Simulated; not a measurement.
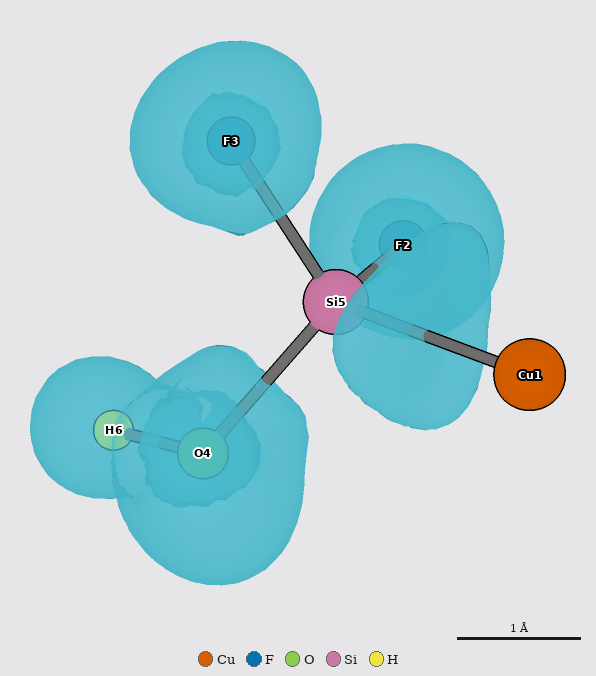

Figure. CuF$_{2}$HOSi. Isosurface of the electron localisation function at 0.75 (cyan), seen at an oblique angle. Only the valence region is drawn (cores and ρ < 0.01 e/Å³ removed).

Geometry: r2SCAN-D4/def2-SVP.

All numbers below come from isolated molecule in a Gaussian basis; Kohn-Sham density functional theory, functional PBE0.

```xyz
6

Cu   -1.7184   -2.7588    0.6903
F    -1.8684   -1.9034   -2.4069
F     0.3872   -2.8569   -1.7395
O    -0.2575   -0.4235   -0.9099
Si   -0.8372   -1.9572   -1.1422
H     0.1487   -0.0023   -1.6797
```

Describe the localisation domains.

Answer. The surface consists of one region between bonded Cu–Si atoms (shared pairs), two regions wrapped around F (the valence shell of each) and one joined region spread over several atoms (H, O), in which their bonds and any lone pairs are merged.

Values along some short contacts:
Si–F (1.63 Å): the ELF peaks at about 0.85 in the valence shell of F, 0.6 Å from its nucleus, and is about 0.55 at the midpoint. Si–O (1.66 Å): the ELF peaks at about 0.85 between the atoms; a polar covalent bond.

The run behind this (6 atoms in its input) took 25 s on one thread of Arm Neoverse V1. The command was `dft run input.yaml --threads 1 --pin off --max-ram 2610MiB --events-out events.jsonl --progress --plain --runs-dir runs`. The host was shared, and the program was a development build.
